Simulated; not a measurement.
## Electronic structure of ScAl2As3 in real space

```cif
data_structure
_symmetry_space_group_name_H-M 'P 1'
_symmetry_Int_Tables_number 1
_cell_length_a 3.7536
_cell_length_b 3.7536
_cell_length_c 9.1704
_cell_angle_alpha 90.000
_cell_angle_beta 90.000
_cell_angle_gamma 120.000
_cell_volume 111.90
loop_
_atom_site_label
_atom_site_type_symbol
_atom_site_fract_x
_atom_site_fract_y
_atom_site_fract_z
_atom_site_occupancy
Sc1 Sc 0.00000 0.00000 0.00000 1
Al1 Al 0.33333 0.66667 0.66456 1
Al2 Al 0.66667 0.33333 0.33544 1
As1 As 0.33333 0.66667 0.17903 1
As2 As 0.66667 0.33333 0.82097 1
As3 As 0.00000 0.00000 0.50000 1
```

Space group P-3m1; a cell that goes back to a database of computed crystals (as listed there, or changed since), not necessarily the ambient phase; started from the CaSm2S3-164 prototype, which need not be the ambient phase.

All numbers below come from DFT, PBEsol, plane waves, PAW.

In a PAW calculation such maps are meaningful between the atoms, not at the nuclei.

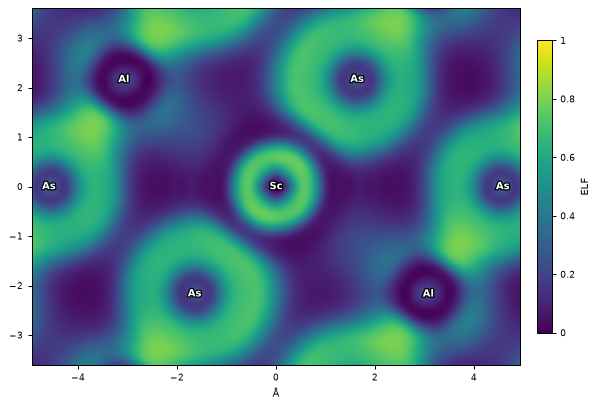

Figure 1. ELF on the (110) plane of the conventional cell.

**What do the fields say about this system?**

- Atoms in the plane: Sc, Al and As.
- Sc–As (2.72 Å): the ELF is about 0.45 at the midpoint.
- Al–As (2.64 Å): the ELF peaks at about 0.80 between the atoms.
- The features right at Sc lie inside the PAW spheres, where the map follows smoothed inner orbitals and isn't to be read closely.

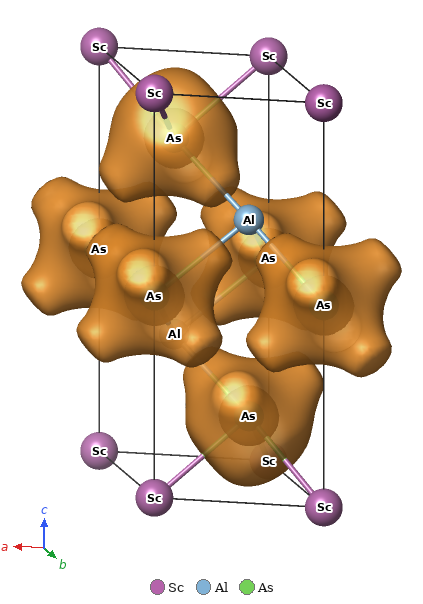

Figure 2. Isosurface of the ELF at 0.55 (orange), seen at an oblique angle. Only the valence region is drawn (cores and ρ < 0.01 e/Å³ removed). Sticks mark near contacts.

**What do the ELF domains correspond to?**

The ELF exceeds this value in three regions on As in which the atom's valence shell and bonds are merged, counted in one cell of 6 atoms. Regions shared between cells count once. Along the contacts the grid gives the following. Al–As (2.60 Å): the ELF peaks at about 0.80 between the atoms.

Cost: the PBEsol relaxation behind this (6 atoms in its input) took 13 s on 2 threads of Arm Neoverse V1, with a peak memory of 0.44 GiB. Launch command: `dft run input.yaml --threads 2 --pin off --max-ram 2211MiB --backend cpu --events-out ev --progress --plain --runs-dir out`. The host was shared, and the program was a development build.
